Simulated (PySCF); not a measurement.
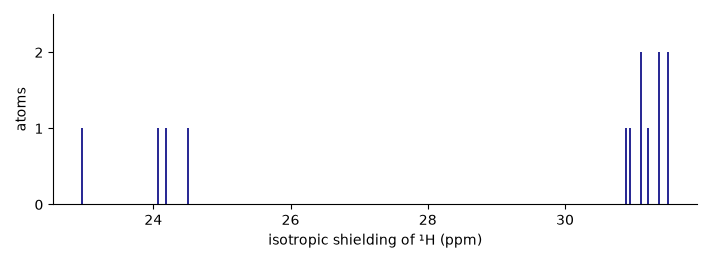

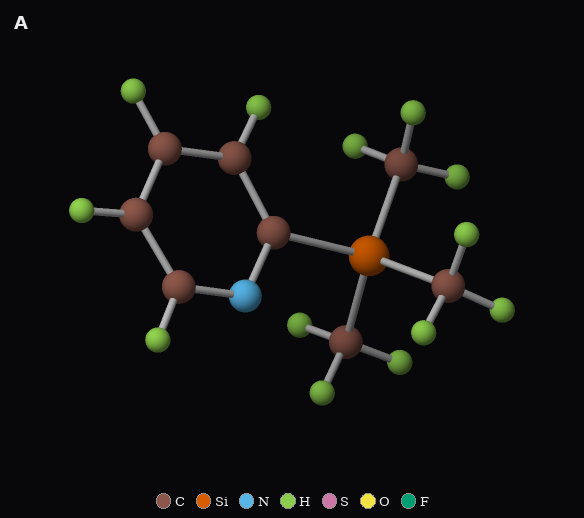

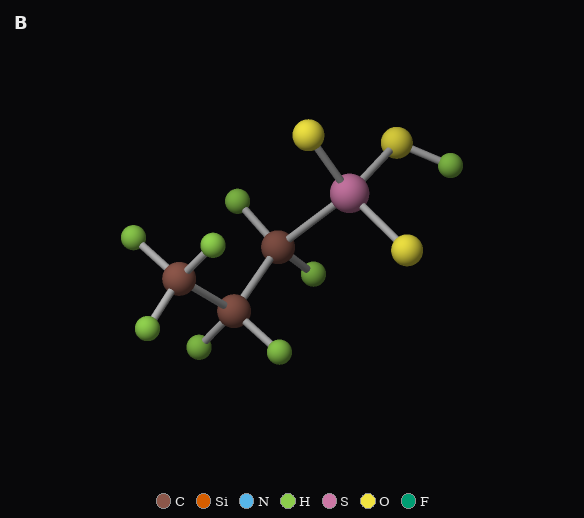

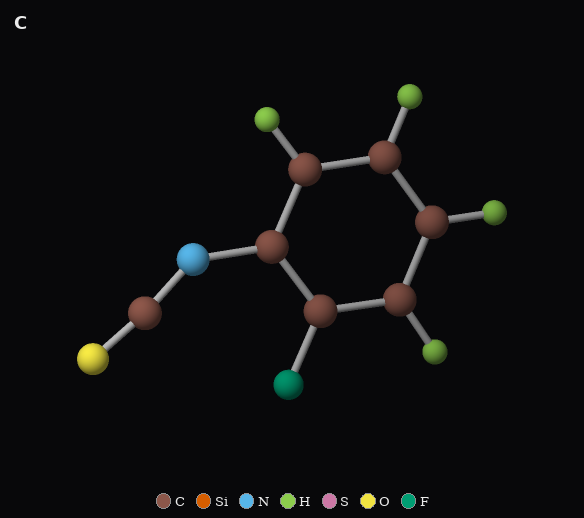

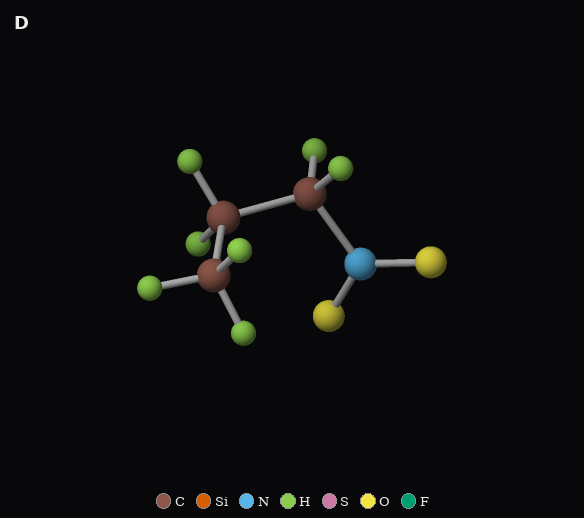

The sticks are computed shieldings of one of the molecules, for one fixed geometry (PBE0-D3(BJ)/def2-SVP) without averaging over rotations. Low shielding means a high chemical shift. Method: GIAO WP04/pcSseg-1 NMR shielding, non-relativistic, IEF-PCM chloroform (PySCF 2.14.0).

### Which molecule gives this pattern?

A, `C[Si](C)(C)c1ccccn1`. Its 13 H atoms give lines at 22.97, 24.07, 24.19, 24.51, 30.89, 30.95, 31.11 (2 atoms), 31.21, 31.36 (2 atoms), 31.50 (2 atoms) ppm.

Time and hardware: 4 timed runs behind this (WP04/pcSseg-1 NMR shielding; inputs of 13 to 23 atoms) needed 9.6 to 65 s of wall time each, on one thread of various AMD EPYC and Intel Xeon processors. The hosts were shared, so the times are rough.
